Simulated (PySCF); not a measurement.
# C₃H₉NSi₂: excited-state calculation

The run: excited-state calculation of C₃H₉NSi₂. Method and program: TDA B97-D/6-311G**, vertical, IEF-PCM dichloromethane (non-equilibrium linear response), core orbitals frozen in the response (PySCF 2.14.0).

The geometry comes from this level: GFN2-xTB. It belongs to a series of runs on one base structure; here: solvent dichloromethane; B97-D/6-311G**; 12 states, TDA; guess huckel; aux def2-qzvpp-jkfit.

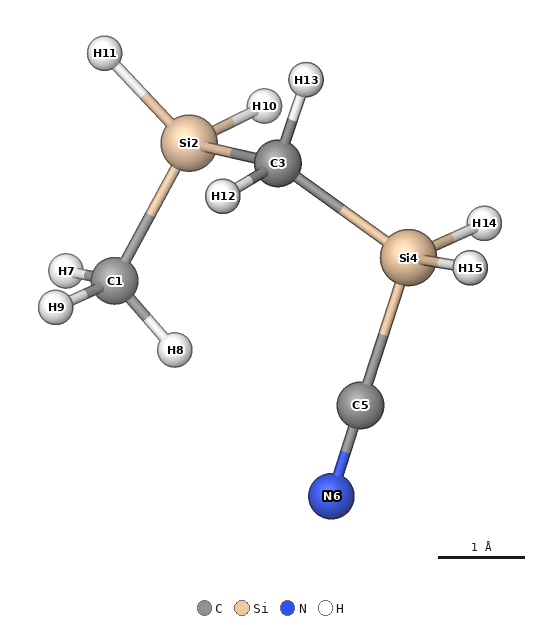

Fig. 1: The input geometry (ball-and-stick view, seen at a tilt; atoms are numbered from 1 in the order of the input). Bond lengths as drawn: C–H 1.09 Å, C–N 1.15 Å, C–Si 1.87 to 1.91 Å and H–Si 1.47 Å.

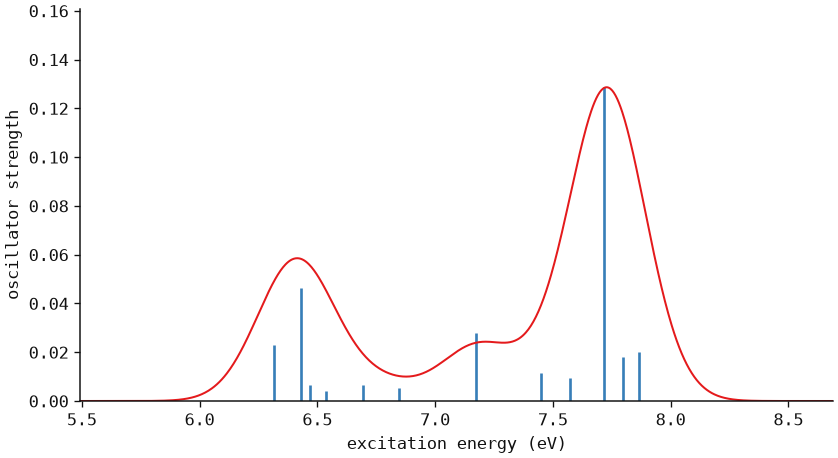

Fig. 2: Computed excitations as sticks (degenerate states added up, dark ones marked on the axis), with a Gaussian envelope of 0.35 eV full width at half maximum, scaled to the tallest. Of the 12 states the lowest lies at 6.32 eV (f = 0.023); the strongest line is at 7.72 eV, or 161 nm (f = 0.129).

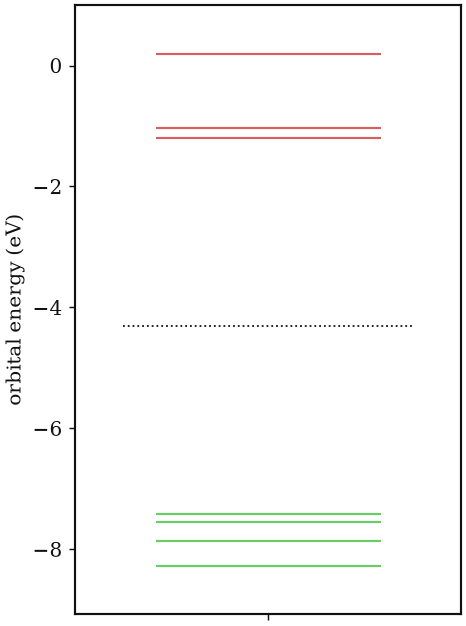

Fig. 3: Orbital energies near the frontier; the dotted line parts filled from empty levels, and levels within 0.02 eV of each other stand side by side. Highest filled −7.42 eV, lowest empty −1.20 eV, 6.22 eV apart.

The input and output of the run follow.

**Input file**
```
{"job": {"kind": "uv", "xc": "B97-D", "basis": "6-311G**", "solvent": "dichloromethane", "nstates": 12, "ntriplets": 2, "tda": true, "scf": {"guess": "huckel", "aux": "def2-qzvpp-jkfit"}}, "charge": 0, "multiplicity": 1}
C      1.909803     0.665358    -0.406531
Si     1.051167    -1.005726    -0.638703
C     -0.576698    -1.060382     0.363472
Si    -1.988785     0.052359    -0.235205
C     -1.442093     1.832857    -0.070618
N     -1.112085     2.925557     0.030008
H      2.820501     0.718071    -0.995543
H      1.272258     1.490852    -0.709999
H      2.182672     0.830832     0.632146
H      0.745630    -1.236365    -2.057422
H      1.919669    -2.090652    -0.156473
H     -0.355137    -0.823968     1.405499
H     -0.941794    -2.088086     0.361473
H     -2.301076    -0.143104    -1.653257
H     -3.188447    -0.059613     0.603586
```

The first line tells a small driver script what to run in PySCF; the rest is the geometry in Å.

Launched with:
```bash
OMP_NUM_THREADS=1 python <driver script> task.json out
```

**Output**
```
final grid: 116816 points
cycle   1  E = -745.9514201331  dE =  4.753e+00  |g| = 4.823e+00  |ddm| = 6.205e+00
cycle   2  E = -734.0749752664  dE =  1.188e+01  |g| = 7.088e+00  |ddm| = 2.477e+01
cycle   3  E = -752.6886561630  dE = -1.861e+01  |g| = 1.541e+00  |ddm| = 2.386e+01
cycle   4  E = -752.6244397760  dE =  6.422e-02  |g| = 1.679e+00  |ddm| = 2.508e+00
cycle   5  E = -753.3841092795  dE = -7.597e-01  |g| = 2.314e-01  |ddm| = 1.556e+00
cycle   6  E = -753.3929804631  dE = -8.871e-03  |g| = 1.318e-01  |ddm| = 2.623e-01
cycle   7  E = -753.3971381348  dE = -4.158e-03  |g| = 2.081e-02  |ddm| = 1.158e-01
cycle   8  E = -753.3972006919  dE = -6.256e-05  |g| = 1.416e-02  |ddm| = 2.327e-02
cycle   9  E = -753.3972460813  dE = -4.539e-05  |g| = 2.884e-03  |ddm| = 9.266e-03
cycle  10  E = -753.3972478116  dE = -1.730e-06  |g| = 1.012e-03  |ddm| = 2.186e-03
cycle  11  E = -753.3972480561  dE = -2.445e-07  |g| = 2.491e-04  |ddm| = 8.490e-04
cycle  12  E = -753.3972480714  dE = -1.527e-08  |g| = 5.040e-05  |ddm| = 2.478e-04
cycle  13  E = -753.3972480722  dE = -7.969e-10  |g| = 1.082e-05  |ddm| = 5.991e-05
converged SCF energy = -753.3972480722

Static polarisability (au): isotropic 107.999, principal 92.492 112.149 119.357

Singlet excitations
state   eV       nm        f      main configurations
  1   6.3177    196.2   0.02311   H->L 0.68, H-1->L 0.30
  2   6.4317    192.8   0.04653   H-1->L 0.58, H->L 0.20, H->L+1 0.16
  3   6.4674    191.7   0.00655   H->L+1 0.80, H->L 0.09
  4   6.5374    189.7   0.00403   H-1->L+1 0.99
  5   6.6944    185.2   0.00647   H-2->L 0.96
  6   6.8466    181.1   0.00515   H-2->L+1 0.98
  7   7.1742    172.8   0.02769   H-3->L 0.88
  8   7.4492    166.4   0.01145   H-3->L+1 0.53, H-4->L 0.40
  9   7.5743    163.7   0.00958   H-4->L+1 0.67, H-4->L 0.22
 10   7.7166    160.7   0.12866   H->L+2 0.89
 11   7.7986    159.0   0.01813   H-1->L+2 0.94
 12   7.8667    157.6   0.01999   H-5->L 0.81

Triplet excitations (Tamm-Dancoff, eV): 5.8953 6.2073
```

**Summary**

```json
{"quantity": "outcome", "value": "converged"}
{"quantity": "total energy", "value": "−753.397248 hartree"}
{"quantity": "HOMO", "value": "−7.42 eV"}
{"quantity": "LUMO", "value": "−1.20 eV"}
{"quantity": "dipole moment", "value": "4.14 D"}
{"quantity": "mean polarisability", "value": "108.00 a.u."}
{"quantity": "lowest singlet excitation", "value": "6.32 eV"}
{"quantity": "hardware", "value": "1 CPU thread, shared host"}
{"quantity": "wall time", "value": "29 s"}
{"quantity": "peak memory", "value": "0.73 GiB"}
```

**Remarks**

Settings noted for this run: solvent dichloromethane; B97-D/6-311G**; 12 states, TDA; guess huckel; aux def2-qzvpp-jkfit.

Hardware: one thread of Arm Neoverse N1. The machine was shared with other jobs.
